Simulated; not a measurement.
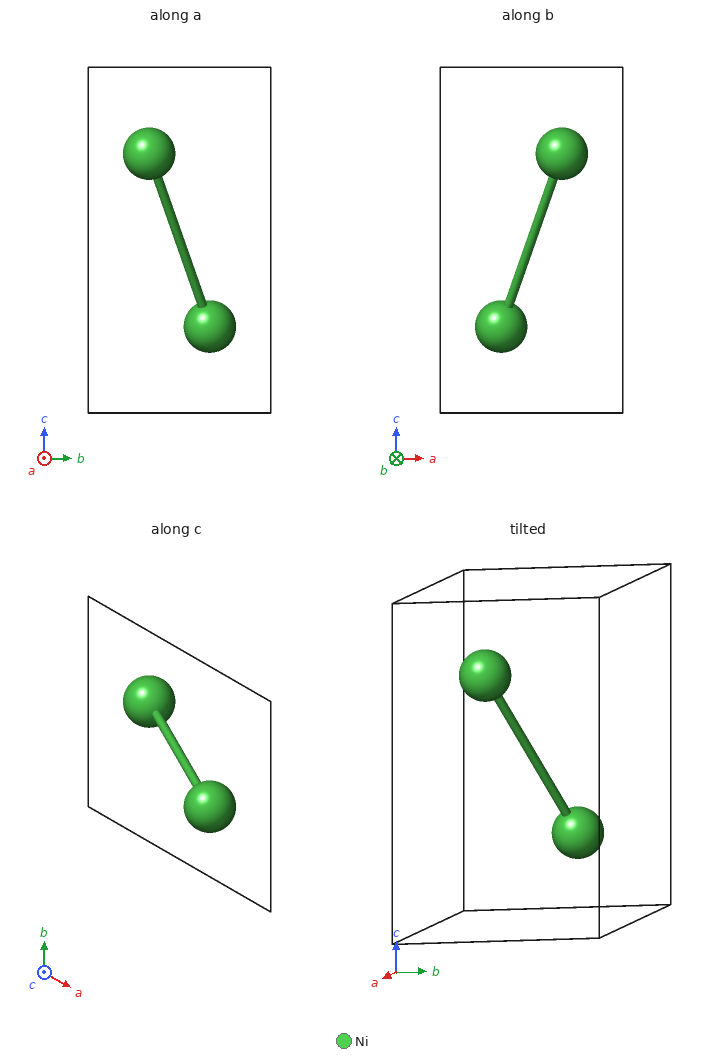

View along the a axis, along the b axis, along the c axis and slightly off an axis, drawn as a ball-and-stick model. Thin lines show the conventional unit cell, with boundary atoms drawn in all their periodic places.

Lattice parameters: a = 2.4431 Å, b = 2.4431 Å, c = 4.0159 Å, α = 90.000°, β = 90.000°, γ = 120.000°.

Q: Write down what is shown as a CIF with its space group and independent sites.

A:
```cif
data_structure
_symmetry_space_group_name_H-M 'P 63/m m c'
_symmetry_Int_Tables_number 194
_cell_length_a 2.4431
_cell_length_b 2.4431
_cell_length_c 4.0159
_cell_angle_alpha 90.000
_cell_angle_beta 90.000
_cell_angle_gamma 120.000
_cell_volume 20.76
loop_
_atom_site_label
_atom_site_type_symbol
_atom_site_symmetry_multiplicity
_atom_site_Wyckoff_symbol
_atom_site_fract_x
_atom_site_fract_y
_atom_site_fract_z
_atom_site_occupancy
Ni1 Ni 2 c 0.3333 0.6667 0.2500 1
```

Starting structure: a structure type filled with this element by a generator (whether the element takes this form wasn't checked). The cell was then strained or its atoms displaced on purpose. It went into a calculation with the program.

At this level of theory the cell isn't at rest (compressed, at 11 GPa), so its distances can differ from those at equilibrium, the more so the softer the solid.

Cost: the run behind this (2 atoms in its input) took 38 s of wall time on one thread (processor not recorded). The program was a development build.
